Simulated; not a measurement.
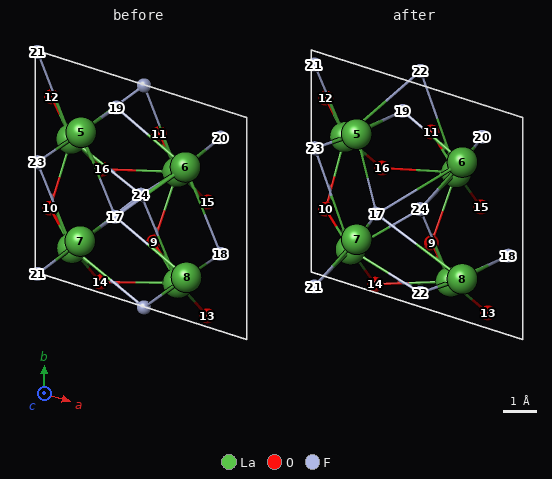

The structure of crystalline LaOF (a generated structure, set up in P1) before (left) and after (right) a relaxation, at one scale.

The picture is a ball-and-stick view of the cell of the calculation (origin shifted), seen along the c axis.

The calculation used an electronic-structure code, DFT PBEsol, scalar-relativistic, plane waves, PAW. Settings: plane-wave cutoff 420 eV; k-point mesh 2 × 2 × 2; occupations gaussian; smearing width 0.02 eV; no spin polarisation; atoms relaxed in a fixed cell; force threshold 0.03 eV/Å; at most 25 steps.

Q: What changed between the two?

A: The largest move is that of an F atom, 0.53 Å along [1 −3 1]. Largest moves by element: F 0.53 Å, O 0.22 Å, La 0.16 Å. The cell stays as it was. Some distances before and after: F–La 2.891 → 3.404 Å, F–La 2.941 → 3.416 Å, F–La 2.983 → 3.415 Å, F–La 3.074 → 2.646 Å. Bond angles that change, for instance: La–F–La 106.5° → 122.9°, La–F–La 108.0° → 123.4°, La–O–La 113.2° → 126.6°. The space group (tolerance 0.01 Å) goes from P1 (No. 1) to P2_12_12 (No. 18). The energy falls by 0.999 eV per cell of the calculation in 5 accepted moves (6 points after the start). The largest force component goes from 1.4 to 0.011 eV/Å. 1 step only repeated the SCF at the same geometry. The run took 23 s on 8 threads of Arm Neoverse V2, on a shared host, peak memory 1.9 GiB.
